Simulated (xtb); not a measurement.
## C3H3F2N: geometry relaxation (part 1 of 3)

The run: geometry relaxation of C3H3F2N, SMILES N=CC=C(F)F. Method and program: GFN1-xTB (xtb 6.7.1).

The geometry comes from this level: GFN2-xTB.

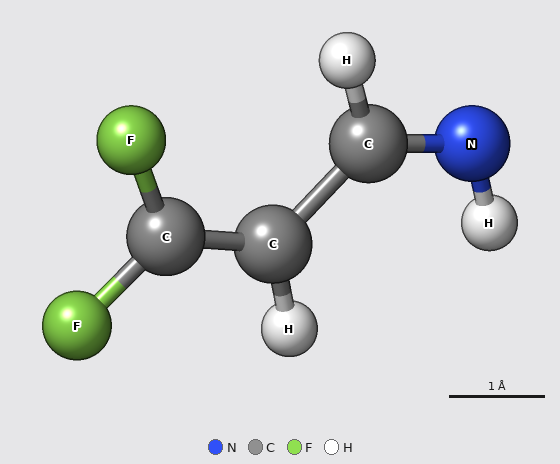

Fig. 1: The input geometry (ball-and-stick view, seen at a tilt). Bond lengths as drawn: C–C 1.33 to 1.46 Å, C–F 1.32 Å, C–H 1.08 to 1.09 Å, C–N 1.26 Å and H–N 1.02 Å.

## The input (input.xyz)
```
9

N      0.51715000    -2.05456000    -0.38147000
C      0.57057000    -0.88197000     0.06668000
C     -0.37959000     0.19761000    -0.18557000
C     -0.24887000     1.40937000     0.33555000
F     -1.08806000     2.41290000     0.13071000
F      0.72791000     1.80447000     1.13293000
H     -0.27993000    -2.25416000    -0.98553000
H      1.41020000    -0.64014000     0.71101000
H     -1.22937000     0.00648000    -0.82433000
```

## File .CHRG
```
0
```

## File .UHF
```
0
```

Hardware: 1 thread of Intel Xeon @ 2.50GHz (Skylake/Cascade Lake), 192 GiB of memory available, shared host.

Command:
```bash
xtb input.xyz --gfn 1 --ohess vtight | tee out.txt
```

## What the program printed
```
* xtb version 6.7.1
   ID    Z sym.   atoms
    1    7 N      1
    2    6 C      2-4
    3    9 F      5, 6
    4    1 H      7-9

           -------------------------------------------------
          |                Calculation Setup                |
           -------------------------------------------------

          program call               : xtb input.xyz --gfn 1 --ohess vtight
          coordinate file            : input.xyz
          omp threads                :                     1

           -------------------------------------------------
          |                 G F N 1 - x T B                 |
           -------------------------------------------------

      * Hamiltonian:
        H0-scaling (s, p, d)           1.850000    2.250000    2.000000
        zeta-weighting                 0.000000
      * Dispersion:
        s8                             2.400000
        a1                             0.630000
        a2                             5.000000
        s9                             0.000000
      * Repulsion:
        kExp                           1.500000
        rExp                           1.000000
      * Coulomb:
        alpha                          2.000000
        third order                    atomic
        anisotropic                    false
      * Halogen bond correction:
        rad-scale                      1.300000
        damping                        0.440000

          ...................................................
          :                      SETUP                      :
          :.................................................:
          :  # basis functions                  30          :
          :  # atomic orbitals                  30          :
          :  # shells                           18          :
          :  # electrons                        34          :
          :  # halogen bonds                     0          :
          :  max. iterations                   250          :
          :  Hamiltonian                  GFN1-xTB          :
          :  restarted?                      false          :
          :  GBSA solvation                  false          :
          :  PC potential                    false          :
          :  electronic temp.          300.0000000     K    :
          :  accuracy                    1.0000000          :
          :  -> integral cutoff          0.2500000E+02      :
          :  -> integral neglect         0.1000000E-07      :
          :  -> SCF convergence          0.1000000E-05 Eh   :
          :  -> wf. convergence          0.2000000E-04 e    :
          :  Broyden damping             0.4000000          :
          :  net charge                          0          :
          :  unpaired electrons                  0          :
          ...................................................

 iter      E             dE          RMSdq      gap      omega  full diag
   1    -21.4682586 -0.214683E+02  0.854E+00    4.15       0.0  T
   2    -21.5530942 -0.848356E-01  0.499E+00    3.11       1.0  T
   3    -21.5507055  0.238867E-02  0.262E+00    3.95       1.0  T
   4    -21.5698211 -0.191156E-01  0.186E-01    3.44       1.0  T
   5    -21.5700397 -0.218631E-03  0.645E-02    3.49       1.0  T
   6    -21.5700589 -0.192158E-04  0.158E-02    3.48       2.1  T
   7    -21.5700602 -0.125887E-05  0.179E-03    3.48      18.7  T
   8    -21.5700602 -0.117257E-07  0.103E-03    3.48      32.2  T
   9    -21.5700602 -0.340741E-08  0.855E-05    3.48     389.6  T
  10    -21.5700602 -0.280131E-10  0.836E-05    3.48     398.8  T

   *** convergence criteria satisfied after 10 iterations ***

         #    Occupation            Energy/Eh            Energy/eV
      -------------------------------------------------------------
         1        2.0000           -0.9117555             -24.8101
       ...           ...                  ...                  ...
        11        2.0000           -0.5760548             -15.6752
        12        2.0000           -0.5687641             -15.4769
        13        2.0000           -0.5652832             -15.3821
        14        2.0000           -0.5251097             -14.2890
        15        2.0000           -0.5187231             -14.1152
        16        2.0000           -0.4559768             -12.4078
        17        2.0000           -0.4412252             -12.0063 (HOMO)
        18                         -0.3132157              -8.5230 (LUMO)
        19                         -0.2138642              -5.8195
        20                         -0.1326245              -3.6089
        21                         -0.1004821              -2.7343
        22                         -0.0826073              -2.2479
       ...                                ...                  ...
        30                          0.6884624              18.7340
      -------------------------------------------------------------
                  HL-Gap            0.1280094 Eh            3.4833 eV
             Fermi-level           -0.3772205 Eh          -10.2647 eV

 SCC (total)                   0 d,  0 h,  0 min,  0.008 sec
 SCC setup                      ...        0 min,  0.000 sec (  1.092%)
 Dispersion                     ...        0 min,  0.000 sec (  0.488%)
 classical contributions        ...        0 min,  0.000 sec (  0.190%)
 integral evaluation            ...        0 min,  0.002 sec ( 22.785%)
 iterations                     ...        0 min,  0.003 sec ( 31.256%)
 molecular gradient             ...        0 min,  0.003 sec ( 42.359%)
 printout                       ...        0 min,  0.000 sec (  1.696%)

         :::::::::::::::::::::::::::::::::::::::::::::::::::::
         ::                     SUMMARY                     ::
         :::::::::::::::::::::::::::::::::::::::::::::::::::::
         :: total energy             -21.387015803314 Eh    ::
         :: gradient norm              0.022221966046 Eh/a0 ::
         :: HOMO-LUMO gap              3.483314125112 eV    ::
         ::.................................................::
         :: SCC energy               -21.570060206025 Eh    ::
         :: -> electrostatic           0.048302535778 Eh    ::
         :: repulsion energy           0.185572875566 Eh    ::
         :: dispersion energy         -0.002528472856 Eh    ::
         :: halogen bond corr.         0.000000000000 Eh    ::
         :: add. restraining           0.000000000000 Eh    ::
         :: total charge              -0.000000000000 e     ::
         :::::::::::::::::::::::::::::::::::::::::::::::::::::

      -----------------------------------------------------------
     |                   =====================                   |
     |                        A N C O P T                        |
     |                   =====================                   |
     |               Approximate Normal Coordinate               |
     |                Rational Function Optimizer                |
      -----------------------------------------------------------
      -----------------------------------------------------------
     |                   =====================                   |
     |                        A N C O P T                        |
     |                   =====================                   |
     |               Approximate Normal Coordinate               |
     |                Rational Function Optimizer                |
      -----------------------------------------------------------

          ...................................................
          :                      SETUP                      :
          :.................................................:
          :   optimization level         verytight          :
          :   max. optcycles                   200          :
          :   ANC micro-cycles                  20          :
          :   degrees of freedom                21          :
          :.................................................:
          :   RF solver                   davidson          :
          :   write xtbopt.log                true          :
          :   linear?                        false          :
          :   energy convergence         0.1000000E-06 Eh   :
          :   grad. convergence          0.2000000E-03 Eh/α :
          :   maxmium RF displ.          1.0000000          :
          :   Hlow (freq-cutoff)         0.1000000E-01      :
          :   Hmax (freq-cutoff)         5.0000000          :
          :   S6 in model hess.         20.0000000          :
          ...................................................

generating ANC from exact Hessian ...
Using Lindh-Hessian (1995)
 Shifting diagonal of input Hessian by    3.2190370134877857E-003
 Lowest  eigenvalues of input Hessian
    0.000000    0.000000    0.000000    0.000000    0.000000    0.000000
    0.010000    0.019479    0.024804    0.049690    0.052781    0.056838
    0.114394    0.119809    0.136698    0.202626    0.256081    0.294853
 Highest eigenvalues
    1.026816    1.135532    1.549416    2.002199    2.041621    2.268448

........................................................................
.............................. CYCLE    1 ..............................
........................................................................

 iter      E             dE          RMSdq      gap      omega  full diag
   1    -21.5700602 -0.215701E+02  0.154E-05    3.48       0.0  T
   2    -21.5700602 -0.123990E-11  0.662E-06    3.48    5034.6  T
   3    -21.5700602 -0.564881E-12  0.152E-06    3.48   21886.1  T
     SCC iter.                  ...        0 min,  0.001 sec
     gradient                   ...        0 min,  0.003 sec
 * total energy  :   -21.3870158 Eh     change       -0.4260059E-10 Eh
   gradient norm :     0.0222208 Eh/α   predicted     0.0000000E+00 (-100.00%)
   displ. norm   :     0.0758556 α      lambda       -0.7812021E-03
   maximum displ.:     0.0563499 α      in ANC's #6, #3, #12, ...

........................................................................
.............................. CYCLE    2 ..............................
........................................................................

 iter      E             dE          RMSdq      gap      omega  full diag
   1    -21.5686218 -0.215686E+02  0.363E-02    3.50       0.0  T
   2    -21.5686367 -0.149303E-04  0.314E-02    3.48       1.1  T
   3    -21.5686413 -0.463278E-05  0.141E-02    3.49       2.4  T
   4    -21.5686414 -0.952179E-07  0.339E-03    3.49       9.8  T
   5    -21.5686414 -0.143949E-07  0.878E-04    3.49      38.0  T
   6    -21.5686414 -0.321218E-08  0.259E-04    3.49     128.9  T
   7    -21.5686414 -0.252527E-09  0.218E-05    3.49    1527.0  T
   8    -21.5686414 -0.151701E-11  0.224E-06    3.49   14856.4  T
     SCC iter.                  ...        0 min,  0.002 sec
     gradient                   ...        0 min,  0.004 sec
 * total energy  :   -21.3875589 Eh     change       -0.5430964E-03 Eh
   gradient norm :     0.0096466 Eh/α   predicted    -0.3928495E-03 ( -27.66%)
   displ. norm   :     0.0791780 α      lambda       -0.2851310E-03
   maximum displ.:     0.0620367 α      in ANC's #6, #3, #9, ...

........................................................................
.............................. CYCLE    3 ..............................
........................................................................

 iter      E             dE          RMSdq      gap      omega  full diag
   1    -21.5682940 -0.215683E+02  0.286E-02    3.51       0.0  T
   2    -21.5683038 -0.973682E-05  0.238E-02    3.49       1.4  T
   3    -21.5683066 -0.276952E-05  0.988E-03    3.50       3.4  T
   4    -21.5683066 -0.346010E-07  0.383E-03    3.50       8.7  T
   5    -21.5683066 -0.209452E-07  0.685E-04    3.50      48.7  T
   6    -21.5683066 -0.181628E-08  0.238E-04    3.50     140.1  T
   7    -21.5683066 -0.206430E-09  0.142E-05    3.50    2340.8  T
   8    -21.5683066 -0.838440E-12  0.160E-06    3.50   20806.5  T
     SCC iter.                  ...        0 min,  0.002 sec
     gradient                   ...        0 min,  0.004 sec
 * total energy  :   -21.3877158 Eh     change       -0.1568870E-03 Eh
   gradient norm :     0.0027082 Eh/α   predicted    -0.1434603E-03 (  -8.56%)
   displ. norm   :     0.0200673 α      lambda       -0.2023603E-04
   maximum displ.:     0.0134942 α      in ANC's #6, #3, #13, ...

........................................................................
.............................. CYCLE    4 ..............................
........................................................................
```

Run time: the xtb run behind this (9 atoms in its input) took 0.51 s of wall time on one thread of Intel Xeon Platinum 8259CL (Skylake/Cascade Lake). The machine was shared with other jobs.
